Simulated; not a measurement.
# Li2O (111) on Al(111): work function and capacitance, part 5 of 7

How does Li2O (111) on Al(111) act as a gate dielectric or work-function layer?

Plane-wave DFT, PBE-D3(BJ), built-in PAW.

So far. Step 7 (Relaxing in the field, 25 atoms, units 1, field -0.1 …): The dipole is -0.0491 e·Å.

## 8. Film on the metal, relaxed, 34 atoms, units 2

System of this step: 2 units of Li2O (111) on Al(111). The cell holds 34 atoms: 16 Al, 12 Li and 6 O. Cell: a = 5.658 Å, b = 5.658 Å, c = 31.176 Å, α = 90.0°, β = 90.0°, γ = 120.0°. Regions: metal, 16 atoms (16 Al); film, 18 atoms (12 Li and 6 O). Vacuum lies along c.

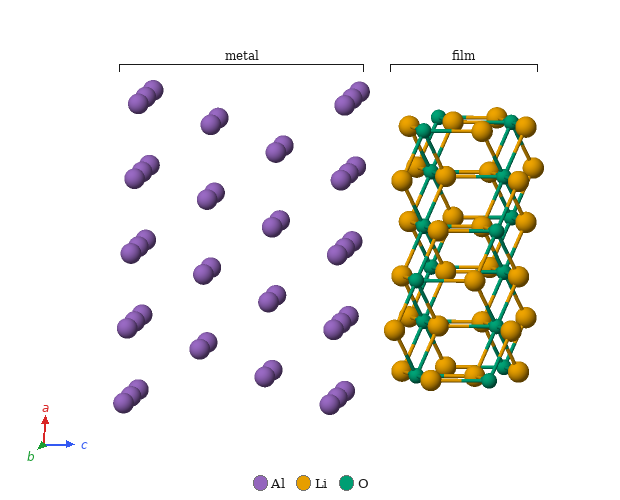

The cell of this step (aluminium purple, lithium orange, oxygen teal). 2×1×1 cells are drawn. Some periodic images of atoms are drawn too.

The next thickness, treated alike, to see whether the work function has settled and what the added layers screen.

File input.yaml:

```yaml
crystal:
  lattice:
    - [5.6583213099, 0.0, 0.0]
    - [-2.8291606562, 4.9002499864, 0.0]
    - [0.0, 0.0, 31.1760343639]
  atoms:
    - { symbol: Al, position: [0.0, 0.0, 0.2886832846] }
    - { symbol: Al, position: [0.0, 0.5, 0.2886832846] }
    - { symbol: Al, position: [0.5, 0.0, 0.2886832846] }
    - { symbol: Al, position: [0.5, 0.5, 0.2886832846] }
    - { symbol: Al, position: [0.33333333, 0.16666667, 0.3644187776] }
    - { symbol: Al, position: [0.33333333, 0.66666667, 0.3644187776] }
    - { symbol: Al, position: [0.83333333, 0.16666667, 0.3644187776] }
    - { symbol: Al, position: [0.83333333, 0.66666667, 0.3644187776] }
    - { symbol: Al, position: [0.16666667, 0.33333333, 0.4401542706] }
    - { symbol: Al, position: [0.16666667, 0.83333333, 0.4401542706] }
    - { symbol: Al, position: [0.66666667, 0.33333333, 0.4401542706] }
    - { symbol: Al, position: [0.66666667, 0.83333333, 0.4401542706] }
    - { symbol: Al, position: [0.0, 0.0, 0.5158897636] }
    - { symbol: Al, position: [0.0, 0.5, 0.5158897636] }
    - { symbol: Al, position: [0.5, 0.0, 0.5158897636] }
    - { symbol: Al, position: [0.5, 0.5, 0.5158897636] }
    - { symbol: Li, position: [0.1666666667, 0.3333333333, 0.5829797589] }
    - { symbol: Li, position: [0.4999999967, 3.3e-09, 0.5829797589] }
    - { symbol: Li, position: [0.8333333367, 0.6666666633, 0.5829797589] }
    - { symbol: O, position: [0.1666666667, 0.6666666733, 0.6043692517] }
    - { symbol: O, position: [0.4999999967, 0.3333333433, 0.6043692517] }
    - { symbol: O, position: [0.8333333367, 3.3e-09, 0.6043692517] }
    - { symbol: Li, position: [0.1666666667, 3.3e-09, 0.6257587444] }
    - { symbol: Li, position: [0.4999999967, 0.6666666733, 0.6257587444] }
    - { symbol: Li, position: [0.8333333367, 0.3333333333, 0.6257587444] }
    - { symbol: Li, position: [0.1666666667, 0.6666666733, 0.6685377299] }
    - { symbol: Li, position: [0.4999999967, 0.3333333433, 0.6685377299] }
    - { symbol: Li, position: [0.8333333367, 3.3e-09, 0.6685377299] }
    - { symbol: O, position: [0.1666666667, 3.3e-09, 0.6899272227] }
    - { symbol: O, position: [0.4999999967, 0.6666666733, 0.6899272227] }
    - { symbol: O, position: [0.8333333367, 0.3333333333, 0.6899272227] }
    - { symbol: Li, position: [0.1666666667, 0.3333333333, 0.7113167154] }
    - { symbol: Li, position: [0.4999999967, 3.3e-09, 0.7113167154] }
    - { symbol: Li, position: [0.8333333367, 0.6666666633, 0.7113167154] }
kpoints:
  mp_grid: { grid: [6, 6, 1] }
hamiltonian:
  xc: pbe
  dispersion: d3bj
scf:
  occupations: { method: fermi_dirac, width: 0.1 }
  convergence: { dr2_threshold: 1.0e-09 }
efield:
  axis: 3
  dipole_correction: true
  ramp_position: 0.97
  ramp_width: 0.06
relax:
  f_tol: 0.005
  max_steps: 90
  constraints: [{ sites: [0, 1, 2, 3, 4, 5, 6, 7] }]
output:
  dos: { projected: true, e_range: [-8, 6] }
  bader: true
  write_potential: true
  write_density: true
  volumetric_format: npy
  elf: true
```

Started as:

```console
> dft run input.yaml --threads 4 --pin off --max-ram 8192MiB --backend cpu --events-out ev --progress --plain --runs-dir out
```

Numbers of over 12 decimals in the logs are rounded to 6 here.

Log:

```text
[...]
Crystal: 34 atoms, lattice volume = 864.424 Å³
Basis set: ecut = 420 eV, 16965 PW (Γ), exchange–correlation on 80×80×432 points (8 copies of the dense FFT grid, shifted against one another)
Bands: 94, of which v1, the nominal top of the filled ones, is band 60 counted from 1 (59 counted from 0)
Symmetry: 3 space group operations
[...]
k-points: 8 of 36 (time reversal used)
[...]
SCF iter   1: F=—  HF=-14481.880451 eV  |F-HF|=—  |Δ(HF+E_count)|=         —  Δρ=1.65e-3  dr2=2.27e-1  ethr=1.77e-3  p=0.328 e·Å  D=6.87e-2 V/Å  ΔV_dip=-2.14 eV  dr2_dipole=2.40e-2  V_vac-E_F(+/−)=1.85/3.99 eV  ⟨swp⟩=11.0  Hψ=4365  notcnv=0  defer=42
[...]
SCF iter  11: F=-14481.869950 eV  HF=-14481.869950 eV  |F-HF|=5.07e-10  |Δ(HF+E_count)|=   6.60e-9  Δρ=1.32e-7  dr2=1.68e-10  ethr=1.00e-12  p=0.343 e·Å  D=7.18e-2 V/Å  ΔV_dip=-2.24 eV  dr2_dipole=8.27e-12  V_vac-E_F(+/−)=1.78/4.02 eV  ⟨swp⟩=18.1  Hψ=4973  notcnv=0
SCF 1 converged in 11 iterations: F = -14481.869950 eV  dr2 = 1.68e-10
[...]
relax step   1: F+E_penalty+E_count = -14481.86994990 eV  Δ(F+E_penalty+E_count) = +0.000e0 eV  max|allowed force component| = 3.071e0 eV/Å  Δτ_max = 0.0000 Å  (11 SCF iters, accepted)
[...]
SCF iter  11: F=-14482.514174 eV  HF=-14482.514174 eV  |F-HF|=6.40e-10  |Δ(HF+E_count)|=   1.48e-8  Δρ=1.83e-7  dr2=5.74e-10  ethr=1.00e-12  p=0.254 e·Å  D=5.33e-2 V/Å  ΔV_dip=-1.66 eV  dr2_dipole=8.45e-11  V_vac-E_F(+/−)=2.31/3.97 eV  ⟨swp⟩=16.2  Hψ=4729  notcnv=0
SCF 2 converged in 11 iterations: F = -14482.514174 eV  dr2 = 5.74e-10
[...]
relax step   2: F+E_penalty+E_count = -14482.51417399 eV  Δ(F+E_penalty+E_count) = -6.442e-1 eV  max|allowed force component| = 1.556e0 eV/Å  Δτ_max = 0.1965 Å  (11 SCF iters, accepted)
[...]
SCF iter  11: F=-14482.784646 eV  HF=-14482.784646 eV  |F-HF|=1.32e-9  |Δ(HF+E_count)|=   1.18e-8  Δρ=1.55e-7  dr2=2.81e-10  ethr=1.00e-12  p=0.196 e·Å  D=4.10e-2 V/Å  ΔV_dip=-1.28 eV  dr2_dipole=5.28e-12  V_vac-E_F(+/−)=2.68/3.96 eV  ⟨swp⟩=15.9  Hψ=4863  notcnv=0
SCF 3 converged in 11 iterations: F = -14482.784646 eV  dr2 = 2.81e-10
relax step   3: F+E_penalty+E_count = -14482.78464555 eV  Δ(F+E_penalty+E_count) = -2.705e-1 eV  max|allowed force component| = 2.758e-1 eV/Å  Δτ_max = 0.1803 Å  (11 SCF iters, accepted)
[...]
relax step   4: F+E_penalty+E_count = -14482.81146427 eV  Δ(F+E_penalty+E_count) = -2.682e-2 eV  max|allowed force component| = 1.650e-1 eV/Å  Δτ_max = 0.1516 Å  (11 SCF iters, accepted)
[...]
relax step   5: F+E_penalty+E_count = -14482.82267125 eV  Δ(F+E_penalty+E_count) = -1.121e-2 eV  max|allowed force component| = 4.979e-2 eV/Å  Δτ_max = 0.0530 Å  (10 SCF iters, accepted)
[...]
relax step   6: F+E_penalty+E_count = -14482.82379324 eV  Δ(F+E_penalty+E_count) = -1.122e-3 eV  max|allowed force component| = 1.457e-2 eV/Å  Δτ_max = 0.0219 Å  (9 SCF iters, accepted)
SCF iter   1: F=—  HF=-14482.827044 eV  |F-HF|=—  |Δ(HF+E_count)|=         —  Δρ=6.96e-4  dr2=1.45e-2  ethr=8.25e-5  p=0.182 e·Å  D=3.80e-2 V/Å  ΔV_dip=-1.19 eV  dr2_dipole=5.01e-4  V_vac-E_F(+/−)=2.80/3.98 eV  ⟨swp⟩=2.0  Hψ=1405  notcnv=0  defer=120
[...]
SCF iter   9: F=-14482.824046 eV  HF=-14482.824046 eV  |F-HF|=8.11e-10  |Δ(HF+E_count)|=   6.36e-9  Δρ=1.94e-7  dr2=5.12e-10  ethr=1.00e-12  p=0.180 e·Å  D=3.77e-2 V/Å  ΔV_dip=-1.17 eV  dr2_dipole=6.85e-11  V_vac-E_F(+/−)=2.81/3.99 eV  ⟨swp⟩=12.0  Hψ=4438  notcnv=0
SCF 7 converged in 9 iterations: F = -14482.824046 eV  dr2 = 5.12e-10
[...]
relax step   7: F+E_penalty+E_count = -14482.82404612 eV  Δ(F+E_penalty+E_count) = -2.529e-4 eV  max|allowed force component| = 4.525e-3 eV/Å  Δτ_max = 0.0161 Å  (9 SCF iters, accepted)
[...]
SCF converged after 9 iterations
Free energy (F): -14482.824046 eV
[...]
Internal energy: -14482.578023 eV  (E = F + TS)
E sigma→0 (E₀):  -14482.701035 eV
Entropy (-TS):   -0.246023 eV (-7.236 meV/atom)
Fermi energy:    1.381429 eV
Dipole field:    D = 0.037690 V/Å  (p = 0.180051 e·Å, saw-weighted, corrected)
Work function:   Φ+ = 2.8141 eV   Φ− = 3.9891 eV
[...]
--- Forces (eV/Å), atoms counted from 1 ---
  atom   1  Al    -0.00453891    -0.00569326     0.12711701
  atom   2  Al    -0.00266105     0.00677744     0.12711701
  atom   3  Al     0.00000000    -0.00000000     0.10928364
  atom   4  Al     0.00719996    -0.00108418     0.12711701
  atom   5  Al     0.00509460     0.00750120    -0.10111917
  atom   6  Al    -0.00904353     0.00066145    -0.10111917
  atom   7  Al     0.00394893    -0.00816265    -0.10111917
  atom   8  Al    -0.00000000    -0.00000000    -0.19338825
  atom   9  Al     0.00000000     0.00000000     0.00125579
  atom  10  Al    -0.00039865    -0.00057324     0.00155716
  atom  11  Al    -0.00029712     0.00063186     0.00155716
  atom  12  Al     0.00069577    -0.00005862     0.00155716
  atom  13  Al    -0.00158862     0.00003820     0.00032470
  atom  14  Al     0.00082739     0.00135668     0.00032470
  atom  15  Al     0.00000000     0.00000000    -0.00304445
  atom  16  Al     0.00076123    -0.00139488     0.00032470
  atom  17  Li     0.00000000    -0.00000000     0.00134549
  atom  18  Li     0.00000000     0.00000000    -0.00452508
  atom  19  Li     0.00000000     0.00000000     0.00100651
  atom  20  O     -0.00210861    -0.00360412     0.00110131
  atom  21  O     -0.00206695     0.00362817     0.00110131
  atom  22  O      0.00417556    -0.00002405     0.00110131
  atom  23  Li    -0.00023976    -0.00004697    -0.00011459
  atom  24  Li     0.00016056    -0.00018415    -0.00011459
  atom  25  Li     0.00007920     0.00023113    -0.00011459
  atom  26  Li     0.00130032     0.00210623     0.00180147
  atom  27  Li     0.00117388    -0.00217923     0.00180147
  atom  28  Li    -0.00247421     0.00007300     0.00180147
  atom  29  O     -0.00244005     0.00000003    -0.00246122
  atom  30  O      0.00122000    -0.00211316    -0.00246122
  atom  31  O      0.00122005     0.00211313    -0.00246122
  atom  32  Li    -0.00000000     0.00000000     0.00110628
  atom  33  Li     0.00000000    -0.00000000     0.00123864
  atom  34  Li     0.00000000     0.00000000     0.00106235
  max |Σ_I F_I| component: 3.91e-5 eV/Å
--- Band table (eV; the first three rows and the last of 8) ---
  k-point 0: bands = [... 56 lower, -0.1460, 0.1133, 0.1133, 1.0226, 1.2030, 1.3332, 1.3440, 1.3440, ... 30 higher]
  k-point 1: bands = [... 56 lower, 0.0578, 0.1826, 0.2368, 0.6293, 0.7570, 1.1657, 1.2192, 1.8666, ... 30 higher]
  k-point 2: bands = [... 56 lower, 0.4470, 0.4965, 1.0219, 1.5643, 1.6393, 1.6508, 2.0665, 2.1885, ... 30 higher]
  k-point 7: bands = [... 56 lower, 0.0900, 0.6981, 0.7094, 1.7933, 2.5296, 2.5812, 2.6558, 3.2649, ... 30 higher]
--- Relaxed structure (7 steps of the walk, 7 accepted, 0 SCFs on fresh bases) ---
  F+E_penalty+E_count = -14482.82404612 eV   max|allowed force component| = 4.525e-3 eV/Å
  atoms:
[...]
- { symbol: Al, position: [5.551115123125783e-17, 0.5, 0.288683] }
    - { symbol: Al, position: [0.500000, 6.130734494363026e-17, 0.288683] }
    - { symbol: Al, position: [0.5, 0.500000, 0.288683] }
    - { symbol: Al, position: [0.333333, 0.166667, 0.364419] }
    - { symbol: Al, position: [0.333333, 0.666667, 0.364419] }
    - { symbol: Al, position: [0.833333, 0.166667, 0.364419] }
    - { symbol: Al, position: [0.833333, 0.666667, 0.364419] }
    - { symbol: Al, position: [0.166667, 0.333333, 0.437498] }
    - { symbol: Al, position: [0.162885, 0.831886, 0.436855] }
    - { symbol: Al, position: [0.669000, 0.337115, 0.436855] }
    - { symbol: Al, position: [0.668114, 0.831000, 0.436855] }
    - { symbol: Al, position: [-0.00510158, 0.00023038, 0.512817] }
    - { symbol: Al, position: [0.00533196, 0.505102, 0.512817] }
    - { symbol: Al, position: [0.500000, 6.130734494363026e-17, 0.506710] }
    - { symbol: Al, position: [0.499770, 0.494668, 0.512817] }
    - { symbol: Li, position: [0.166667, 0.333333, 0.593701] }
    - { symbol: Li, position: [0.500000, 8.804548697117757e-18, 0.594560] }
    - { symbol: Li, position: [0.833333, 0.666667, 0.593639] }
    - { symbol: O, position: [0.165391, 0.665556, 0.614459] }
    - { symbol: O, position: [0.500165, 0.334609, 0.614459] }
    - { symbol: O, position: [0.834444, -0.000165091, 0.614459] }
    - { symbol: Li, position: [0.165479, -0.000107322, 0.634995] }
    - { symbol: Li, position: [0.500107, 0.665586, 0.634995] }
    - { symbol: Li, position: [0.834414, 0.334521, 0.634995] }
    - { symbol: Li, position: [0.166465, 0.666488, 0.677642] }
    - { symbol: Li, position: [0.500023, 0.333535, 0.677642] }
    - { symbol: Li, position: [0.833512, -2.316754597242339e-5, 0.677642] }
    - { symbol: O, position: [0.166853, 2.3561639474043705e-5, 0.698963] }
    - { symbol: O, position: [0.499976, 0.666829, 0.698963] }
    - { symbol: O, position: [0.833171, 0.333147, 0.698963] }
    - { symbol: Li, position: [0.166667, 0.333333, 0.718276] }
    - { symbol: Li, position: [0.500000, 8.804548697117757e-18, 0.718259] }
    - { symbol: Li, position: [0.833333, 0.666667, 0.718276] }
--- Bader charges: 34 sites ---
  site symbol  charge [e]  shift [e]
     0     Al      0.0271     0.0000
     1     Al      0.0271     0.0000
     2     Al      0.0233     0.0000
     3     Al      0.0271     0.0000
     4     Al     -0.0337     0.0000
     5     Al     -0.0337     0.0000
     6     Al     -0.0337     0.0000
     7     Al     -0.0192     0.0000
     8     Al     -0.0350     0.0000
     9     Al     -0.0072     0.0001
    10     Al     -0.0072     0.0001
    11     Al     -0.0072     0.0001
    12     Al      0.0297     0.0000
    13     Al      0.0297     0.0000
    14     Al     -0.1585     0.0003
    15     Al      0.0297     0.0000
    16     Li      0.8604     0.0007
    17     Li      0.8618     0.0007
    18     Li      0.8597     0.0007
    19      O     -1.6676     0.0016
    20      O     -1.6676     0.0016
    21      O     -1.6676     0.0016
    22     Li      0.8524     0.0009
    23     Li      0.8524     0.0009
    24     Li      0.8524     0.0009
    25     Li      0.8514     0.0009
    26     Li      0.8514     0.0009
    27     Li      0.8514     0.0009
    28      O     -1.7196     0.0016
    29      O     -1.7196     0.0016
    30      O     -1.7196     0.0016
    31     Li      0.8701     0.0007
    32     Li      0.8700     0.0008
    33     Li      0.8701     0.0007
  estimated error of the sums over rays = 4.1e-4 e
```

Run time: 5.7 min. Hardware: 4 threads of Arm Neoverse N1, shared host; peak memory 2.3 GiB.

Relaxation path:

```
step  energy less that of the first step (eV)  largest force component (eV/Å)
   1                                   0.0000                          3.0711
   2                                  -0.6442                          1.5558
   3                                  -0.9147                          0.2758
   4                                  -0.9415                          0.1650
   5                                  -0.9527                          0.0498
   6                                  -0.9538                          0.0146
   7                                  -0.9541                          0.0045
```

The run keeps the 3 symmetry operations that it works with, so distortions that break them were not tested.

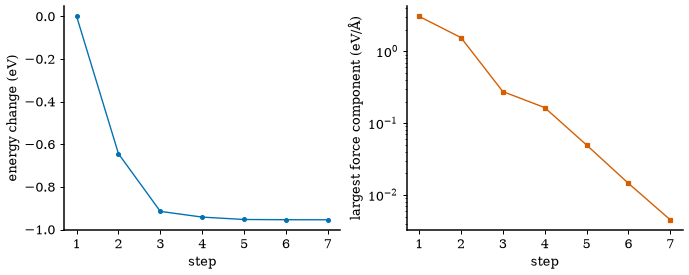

Energy and largest force along the relaxation.

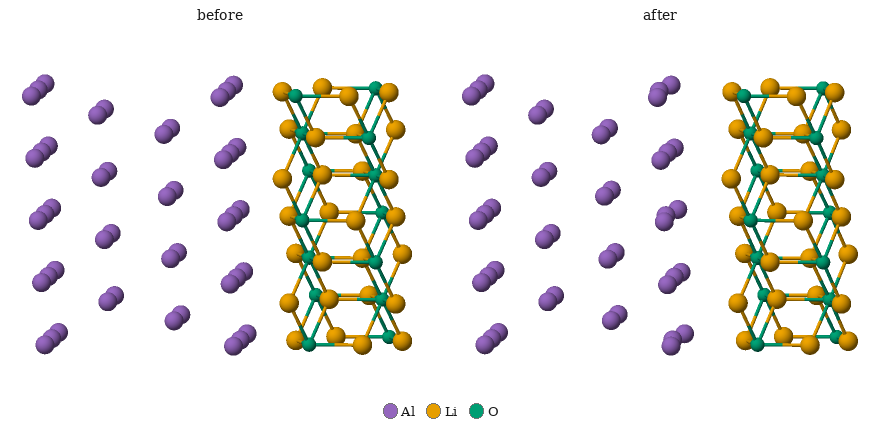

The structure before and after the relaxation, drawn at the same scale.

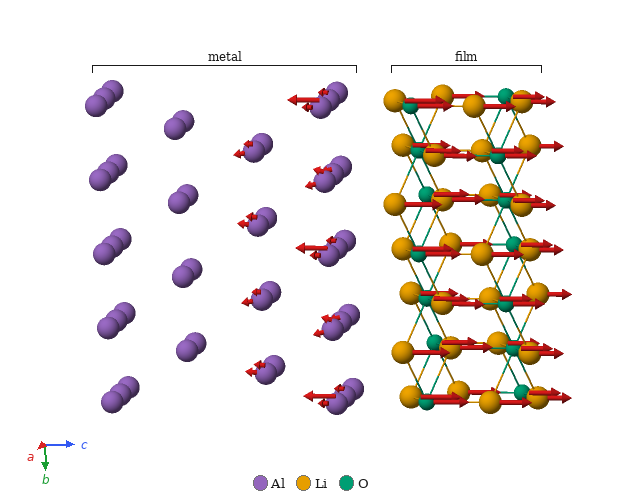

Displacements in the relaxation, exaggerated; the longest in the cell stands for 0.36 Å. 1×2×1 cells are drawn. Some periodic images of atoms are drawn too.

The atoms that moved most (Å):

```csv
atom,dx,dy,dz,length
Li18,0.000,0.000,0.361,0.361
Li17,0.000,0.000,0.334,0.334
Li19,0.000,0.000,0.332,0.332
O20,-0.004,-0.005,0.315,0.315
O22,0.007,-0.001,0.315,0.315
O21,-0.003,0.006,0.315,0.315
Li24,0.004,-0.005,0.288,0.288
Li23,-0.006,-0.001,0.288,0.288
```

Final coordinates:

```cif
data_structure
_symmetry_space_group_name_H-M 'P 1'
_symmetry_Int_Tables_number 1
_cell_length_a 5.6583
_cell_length_b 5.6583
_cell_length_c 31.1760
_cell_angle_alpha 90.000
_cell_angle_beta 90.000
_cell_angle_gamma 120.000
_cell_volume 864.42
loop_
_atom_site_label
_atom_site_type_symbol
_atom_site_fract_x
_atom_site_fract_y
_atom_site_fract_z
_atom_site_occupancy
Al1 Al 0.00000 0.00000 0.28868 1
Al2 Al 0.00000 0.50000 0.28868 1
Al3 Al 0.50000 0.00000 0.28868 1
Al4 Al 0.50000 0.50000 0.28868 1
Al5 Al 0.33333 0.16667 0.36442 1
Al6 Al 0.33333 0.66667 0.36442 1
Al7 Al 0.83333 0.16667 0.36442 1
Al8 Al 0.83333 0.66667 0.36442 1
Al9 Al 0.16667 0.33333 0.43750 1
Al10 Al 0.16289 0.83189 0.43686 1
Al11 Al 0.66900 0.33711 0.43686 1
Al12 Al 0.66811 0.83100 0.43686 1
Al13 Al 0.99490 0.00023 0.51282 1
Al14 Al 0.00533 0.50510 0.51282 1
Al15 Al 0.50000 0.00000 0.50671 1
Al16 Al 0.49977 0.49467 0.51282 1
Li17 Li 0.16667 0.33333 0.59370 1
Li18 Li 0.50000 0.00000 0.59456 1
Li19 Li 0.83333 0.66667 0.59364 1
O20 O 0.16539 0.66556 0.61446 1
O21 O 0.50017 0.33461 0.61446 1
O22 O 0.83444 0.99983 0.61446 1
Li23 Li 0.16548 0.99989 0.63499 1
Li24 Li 0.50011 0.66559 0.63499 1
Li25 Li 0.83441 0.33452 0.63499 1
Li26 Li 0.16647 0.66649 0.67764 1
Li27 Li 0.50002 0.33353 0.67764 1
Li28 Li 0.83351 0.99998 0.67764 1
O29 O 0.16685 0.00002 0.69896 1
O30 O 0.49998 0.66683 0.69896 1
O31 O 0.83317 0.33315 0.69896 1
Li32 Li 0.16667 0.33333 0.71828 1
Li33 Li 0.50000 0.00000 0.71826 1
Li34 Li 0.83333 0.66667 0.71828 1
```

This step gave:

```
energy at zero smearing        : -14482.7010 eV
work function, upper face      : 2.814 eV
work function, lower face      : 3.989 eV
dipole along the normal        : 0.1801 e·Å
step between the vacuum levels : -1.175 eV
```

The density of states has structure finer than the step of the table below, so its rows give means over 0.5 eV, whole bins alone (the curve runs from -8 to 2 eV). Peaks (eV: height): -3.12: 43.5, -2.91: 35.8, -2.70: 37.1, -2.28: 38.4, -2.21: 38.5, -2.14: 47.5, -1.72: 49.4.

Table of density of states by energy, zero at the Fermi level; means over each step:

| energy (eV) | density of states (states/eV a cell) |
| --- | --- |
| -7.5 | 3.91 |
| -7.0 | 2.77 |
| -6.5 | 4.95 |
| -6.0 | 3.99 |
| -5.5 | 3.89 |
| -5.0 | 7.47 |
| -4.5 | 3.21 |
| -4.0 | 6.29 |
| -3.5 | 14.1 |
| -3.0 | 18.3 |
| -2.5 | 21.3 |
| -2.0 | 24.4 |
| -1.5 | 18.7 |
| -1.0 | 7.16 |
| -0.5 | 7.87 |
| 0.0 | 7.41 |
| 0.5 | 7.73 |
| 1.0 | 8.35 |
| 1.5 | 7.12 |

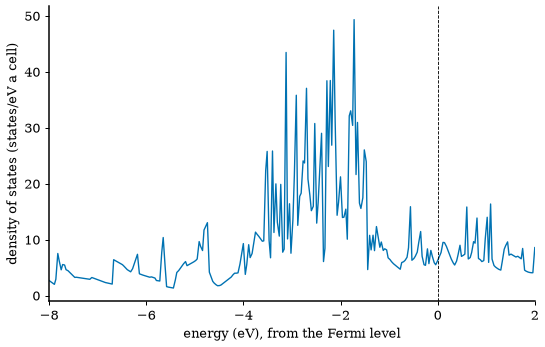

Density of states, plotted against energy.

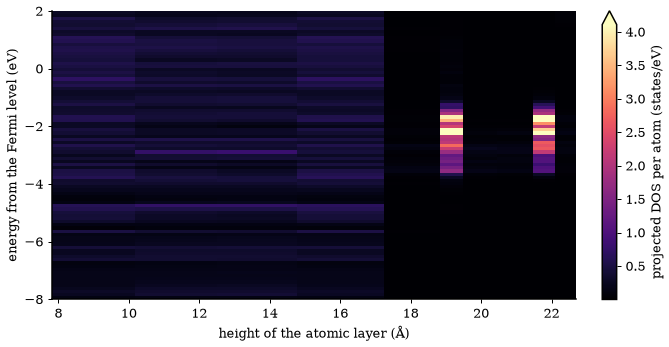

Projected DOS per atom over height of the atomic layer and energy from the Fermi level. Layers: Al4 Al4 Al4 Al4 Li3 O3 Li3 Li3 O3 Li3 from below.

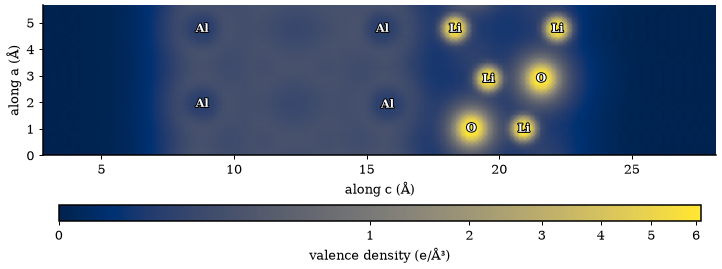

Valence density in the ca plane at fractional y = 0.000, with atoms of Al and Li and O within 0.2 Å of it. It is the smooth field of the valence electrons, not physical close to the nuclei. The map starts off the cell's origin, so that atoms lie inside it. The colour scale is stretched toward low values. The far vacuum is left out of the map.

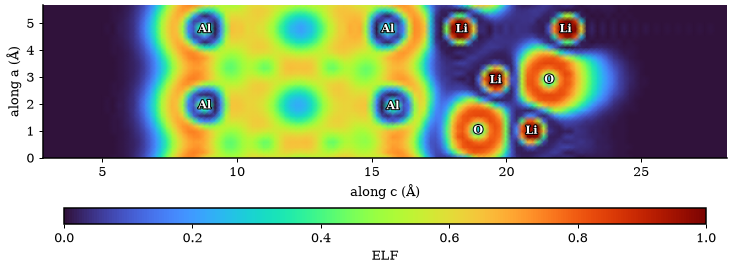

ELF in the ca plane at fractional y = 0.000, with atoms of Al and Li and O within 0.2 Å of it. It is the smooth field of the valence electrons, not physical close to the nuclei. The map starts off the cell's origin, so that atoms lie inside it. The far vacuum is left out of the map.

[end of part 5 of 7]

[Logs are printed without paths, hosts, clocks, repeated set-up lines and the standing remarks that a program may print on its own settings, such as how far it seeks lower states.]

[Hosts, paths, dates, database ids (printed as entryN), source tags and the programs' standing remarks are cut or masked in the printed files.]

[Maps of the electrostatic potential energy from the program leave out the sawtooth potential of an applied field or a dipole correction, so their vacuum need not be flat; planar profiles and work functions include it.]
